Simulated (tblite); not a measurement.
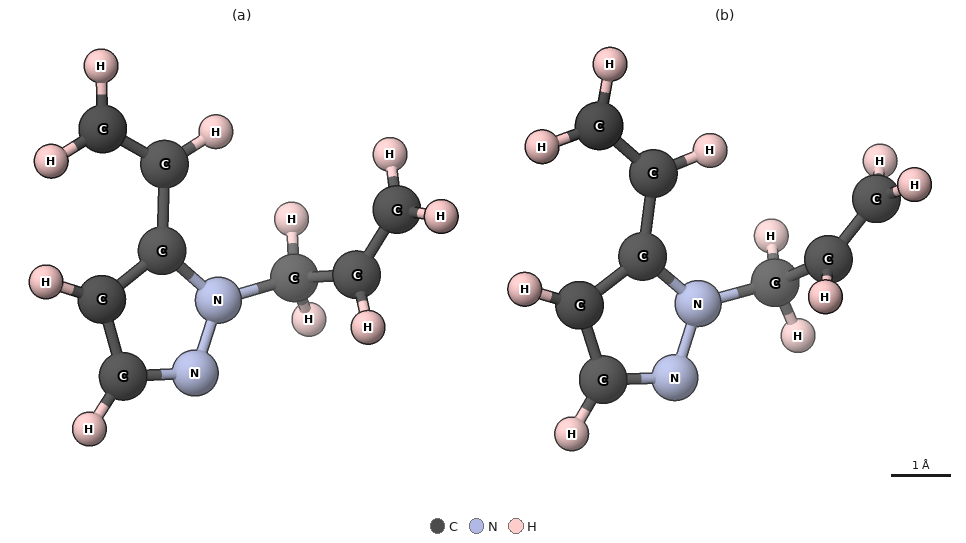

The structure of C8H10N2 before (left) and after (right) a relaxation, at one scale.

A ball-and-stick model, seen at a tilt.

All numbers below come from GFN2-xTB geometry optimisation, gas phase (tblite 0.8.0). 

**Summarise the run.**

The largest move after the best rigid fit is that of an H atom, 0.82 Å. By element the largest moves are H 0.82 Å, C 0.36 Å, N 0.24 Å. Among the contacts that change: C–H 1.114 → 1.076 Å, C–C 1.478 → 1.441 Å, C–N 1.462 → 1.439 Å, C–N 1.344 → 1.322 Å. Among the angles between lasting bonds that change: C–C–C 116.6° → 124.3°, C–C–H 114.4° → 121.9°, N–C–H 126.8° → 120.2°. Among other motions, torsion angles change about C–N by about 25°. After 132 geometry steps the energy has fallen by 0.458 eV. Cost: 0.99 s on 1 thread of Arm Neoverse V1 (shared host).
